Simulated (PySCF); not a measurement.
## Electronic structure of GeN (doublet) in real space

```yaml
atoms:
  - { symbol: Ge, position_ang: [0.0000, 0.0000, -0.2766] }
  - { symbol: N, position_ang: [0.0000, 0.0000, 1.4604] }
```

Method: PBE0/cc-pVTZ(-PP), non-relativistic Hamiltonian with scalar-relativistic core potentials where named, at a bond length of 1.737 Å in PySCF.

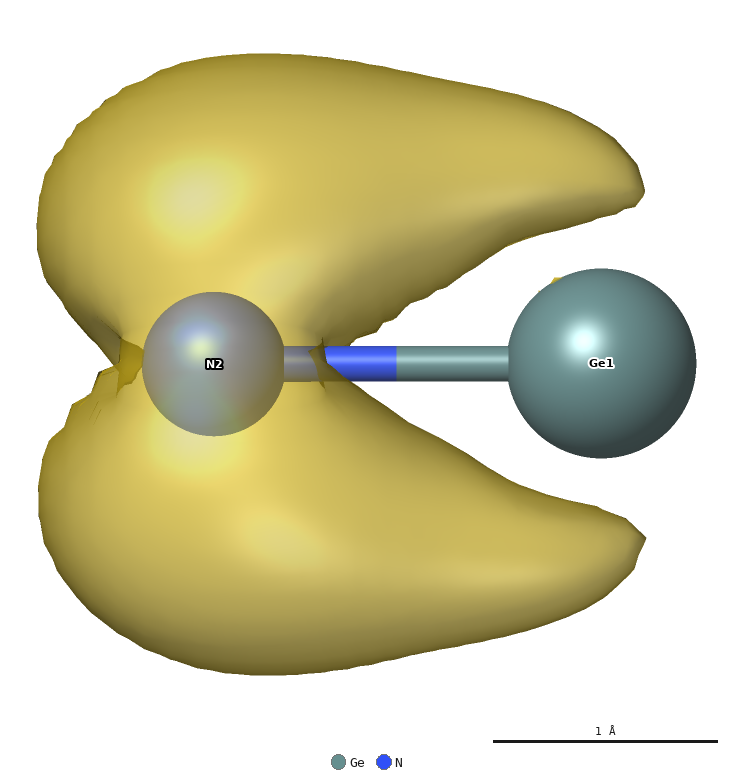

Figure 1. Isosurfaces of the spin density (α minus β) at +0.03 (yellow) and −0.03 e/Å³ (cyan), seen from one side.

**Which atoms carry the spin?**

The unpaired spin (1 electron) lies mostly on N2 (about 0.9) and Ge1 (about 0.1), in electrons by Hirshfeld's partition.

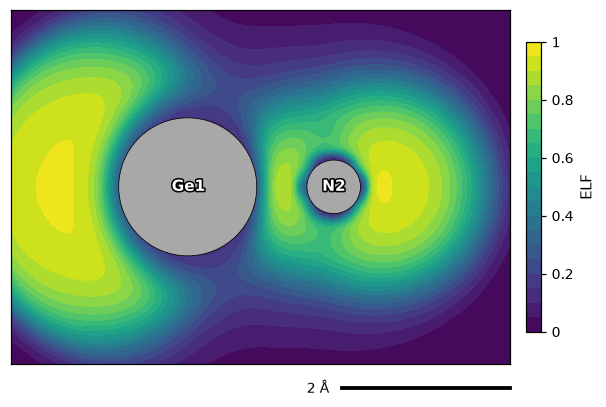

Figure 2. ELF on a plane that holds the molecular axis. Grey discs cover the atomic cores.

**What do the fields say about this system?**

The section cuts through Ge and N sites.
Ge–N (1.74 Å): the ELF peaks at about 0.90 in the valence shell of N, 0.6 Å from its nucleus, and is about 0.40 at the midpoint.
The ELF also peaks beside N2, away from the bonds: non-bonding electrons, paired or unpaired.

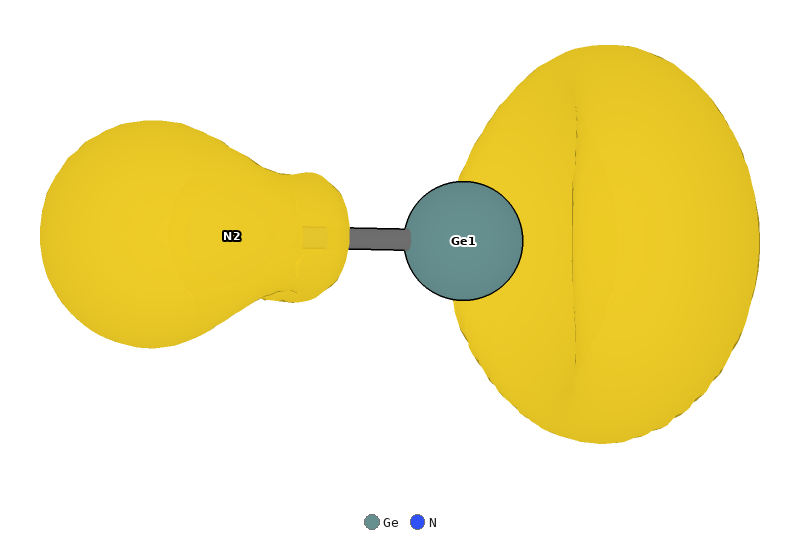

Figure 3. Isosurface of the electron localisation function at 0.8 (yellow), seen from one side. Only the valence region is drawn (cores and ρ < 0.01 e/Å³ removed).

**Where are the electrons localised?**

The ELF exceeds this value in one lobe on Ge, pointing away from the bonds (non-bonding electrons) and one lobe on N, pointing away from the bonds (non-bonding electrons).

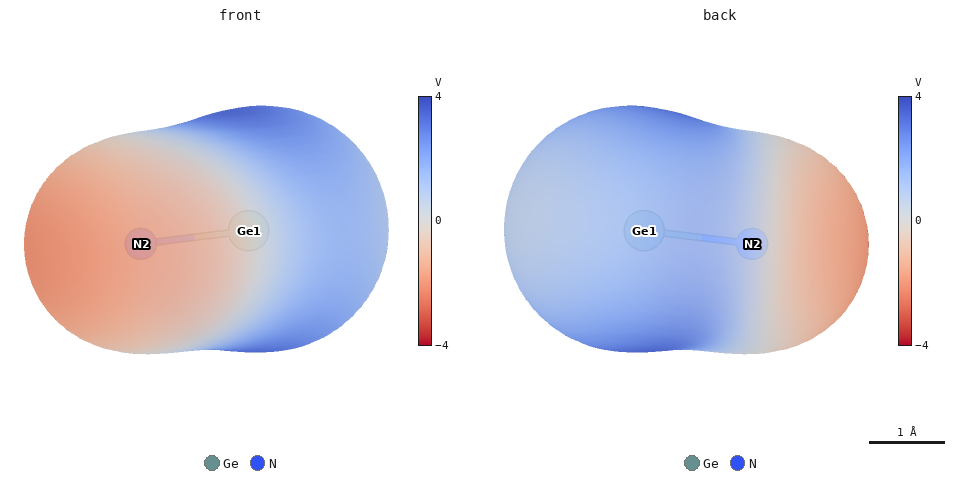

Figure 4. The electrostatic potential painted on the density surface at 0.004 e/bohr³, seen from the front and from behind; the colour scale runs from red (negative) to blue (positive).

**Describe the electrostatic potential map.**

The most negative region (about −2.1 V, or −48 kcal/mol for a unit charge) lies over N2, the most positive (about +3.4 V, or +78 kcal/mol for a unit charge) over Ge1. N2 is a likely acceptor of a hydrogen bond.
